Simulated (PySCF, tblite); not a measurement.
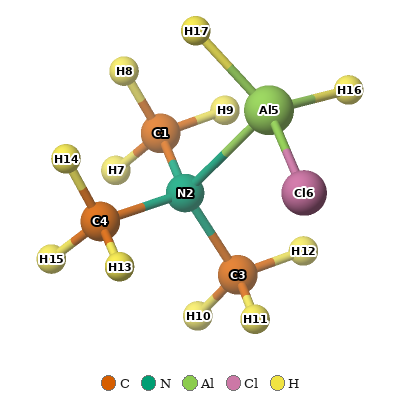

The molecule: C₃H₁₁AlClN, SMILES C[N+](C)(C)[AlH2-][Cl], singlet.

Kohn-Sham orbital energies near the frontier, B3LYP/def2-SVPD in PySCF 2.14.0, at a GFN2-xTB geometry (a minimum by its frequencies), isolated molecule; empty levels in grey, levels within 0.03 eV side by side.

Q: Where do the frontier orbitals lie?

A: HOMO at −7.21 eV, LUMO at −0.05 eV, 7.16 eV apart.

Q: List the levels with the atoms that carry most of them (a dash for levels above zero or within 0.03 eV of another, where shares mean little).

A:
```csv
orbital,energy (eV),Löwdin shares
LUMO+1,0.51,–
LUMO,−0.05,"Al5 15 %, C3/C4/C1 10 % each"
HOMO,−7.21,"Al5 29 %, H17/H16 23 % each"
HOMO−1,−8.11,"Cl6 38 %, N2 17 %, Al5 17 %"
```

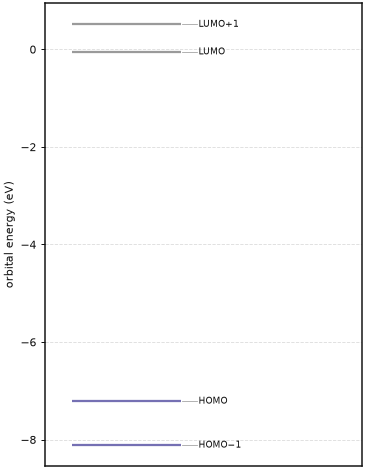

Known limits of this run: the tight-binding geometry is rougher than a DFT one and adds to the error; empty levels above zero depend strongly on the basis.

Wall times with 17 atoms in the input: TDDFT B3LYP/def2-SVPD in PySCF, 67 s, on one thread of Arm Neoverse N1. Time covers all that its run computed. The hosts were shared with other jobs.
